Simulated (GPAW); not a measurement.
# H₂ in line between two Au chains: one junction, four ways to compute it

The conductance of H₂ in line between two Au chains at zero bias, for electrons of each energy, on one geometry (GPAW), by PBE and DZP basis; PBE and SZP basis; PBE and SZ basis; LDA and DZP basis. SZ, SZP and DZP are atomic-orbital bases of growing size. The atoms stand where they were built, without relaxation. Spin–orbit coupling is left out. Both spins are treated alike.

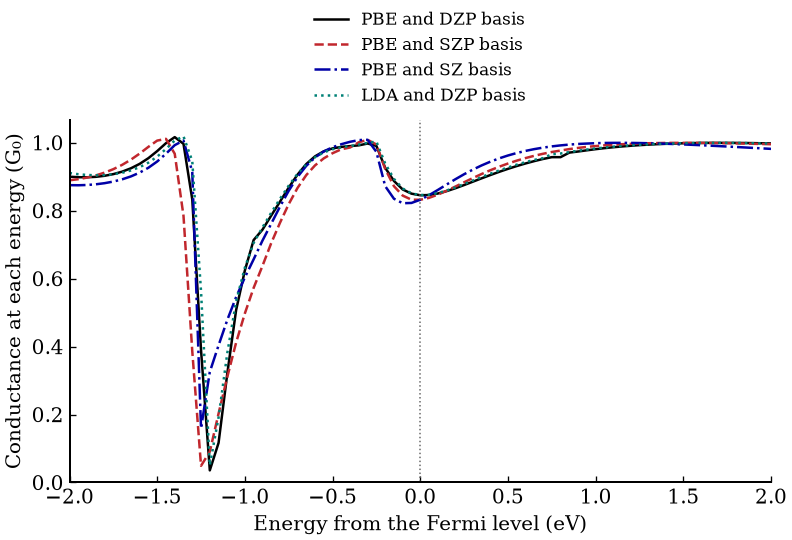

| run | conductance at the Fermi level (G₀ = 2e²/h) |
| --- | --- |
| PBE and DZP basis | 0.845 |
| PBE and SZP basis | 0.832 |
| PBE and SZ basis | 0.832 |
| LDA and DZP basis | 0.846 |

At the Fermi level the conductances lie within 2 % of each other. The largest difference from the first one anywhere in the window is 0.45 G₀. Peaks and dips narrower than the step between energies can be missed or misdrawn.

Measured cost of this study's runs, whether or not they are used above (GPAW, transmission, HAu5, 12 atoms, k-mesh 1×1×3, transverse mesh 1×1), all on 1 thread of Intel Xeon Platinum 8488C (Sapphire Rapids), shared host:

| level | basis | wall time |
| --- | --- | --- |
| PBE, LCAO | dzp | 64 s |
| PBE, LCAO | szp(dzp) | 47 s |
| PBE, LCAO | sz(dzp) | 45 s |
| LDA, LCAO | dzp | 55 s |
